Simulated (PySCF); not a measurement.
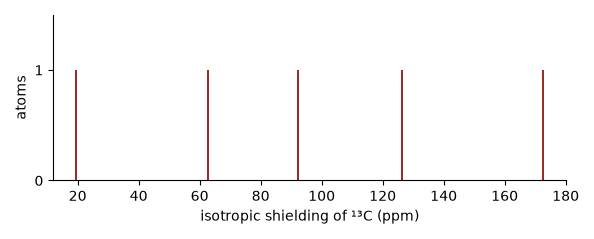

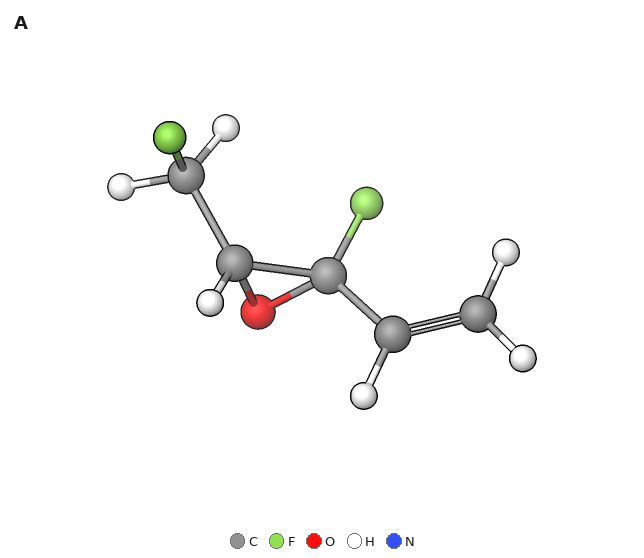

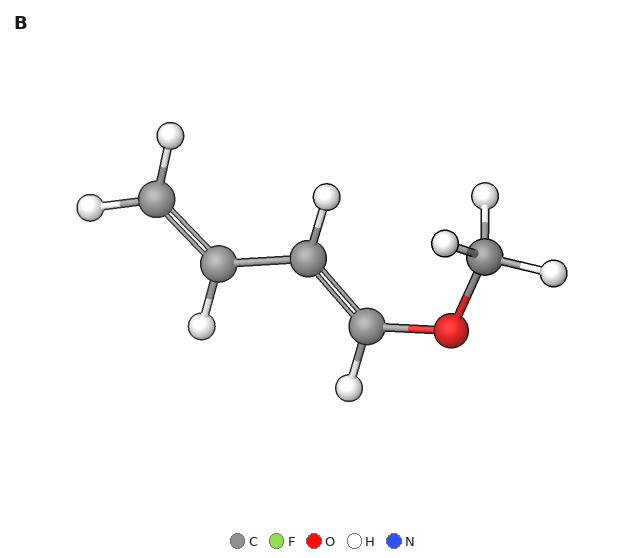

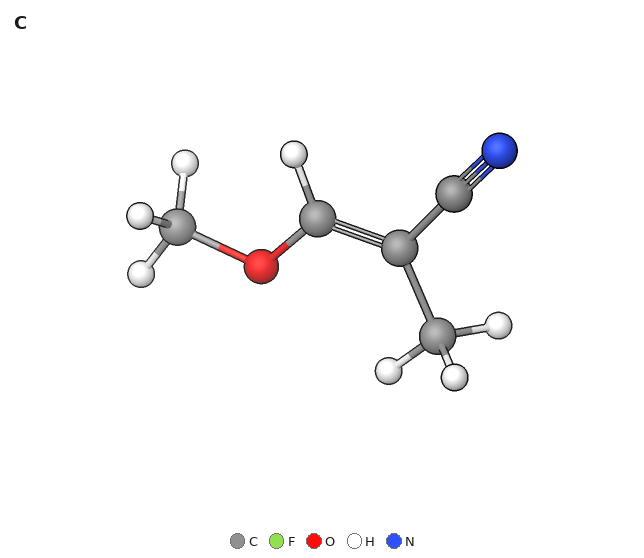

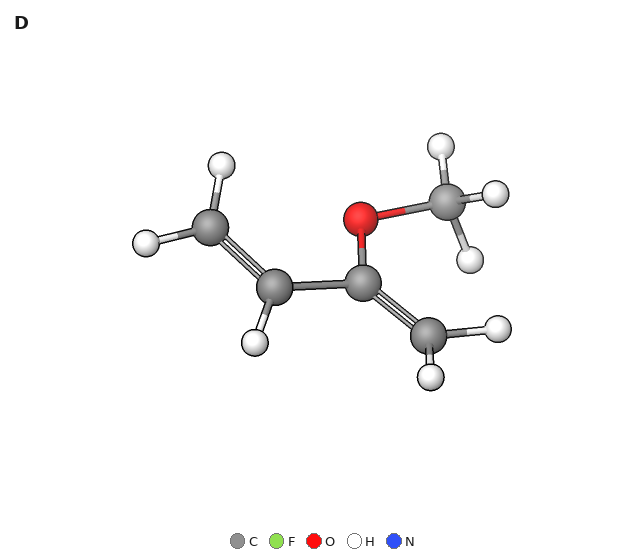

The sticks are computed shieldings of one of the molecules, for one fixed geometry (GFN2-xTB) with near-equal lines merged to their mean. Low shielding means a high chemical shift. Method: GIAO PBE0/pcSseg-1 NMR shielding, non-relativistic, gas phase (PySCF 2.14.0).

> Which molecule gives this pattern?

C, `CO/C=C(\C)C#N`. Its 5 C atoms give lines at 19.6, 62.7, 92.4, 126.2, 172.5 ppm.

Timing: 4 timed runs behind this (PBE0/pcSseg-1 NMR shielding; inputs of 14 atoms) took 9.7 to 20 s of wall time each, on one thread (processor not recorded).
